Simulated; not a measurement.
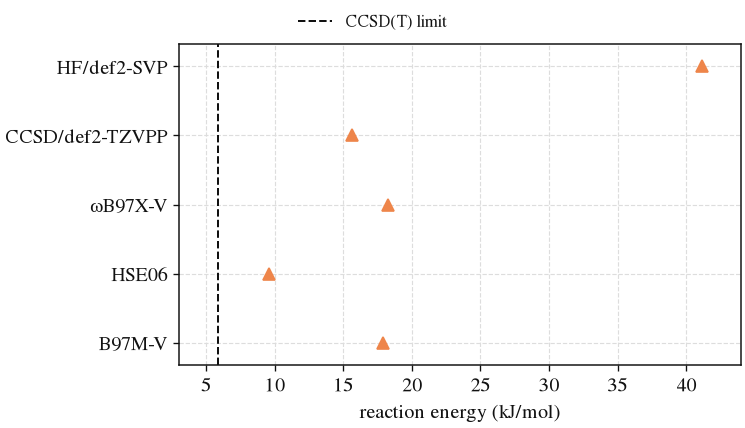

Electronic reaction energy of BSi₂H₄F (FB1[SiH2][SiH2]1) + H₂S (S) → BSi₂H₅S (SB1[SiH2][SiH2]1) + HF (F) (SMILES in brackets) at several levels (functionals in def2-TZVPP unless a basis is named), isolated molecules at PBE0-D4 triple-zeta geometries, minima by their frequencies, no zero-point or thermal terms. The line is frozen-core CCSD(T) at the basis limit (MP2 extrapolated from triple and quadruple zeta, plus CCSD(T) less MP2 in a smaller set). No dispersion term is added to HSE06. The distance of HF/def2-SVP and CCSD/def2-TZVPP to the limit includes basis error. The limit lies 4.8 kJ/mol from CCSD(T)/def2-TZVPP, so the line itself is uncertain by a part of that.

Q: What range do the values span, the line included?

A: From 5.9 kJ/mol (CCSD(T) limit) to 41.2 kJ/mol (HF/def2-SVP).

Q: What do zero-point energy and temperature add?

A: Zero-point change 7.0 kJ/mol; at 298.15 K and 1 bar the CCSD(T) limit plus thermal terms gives an enthalpy of reaction of 12.4 and a free energy of 19.6 kJ/mol (harmonic PBE0-D4 modes, ideal gas).
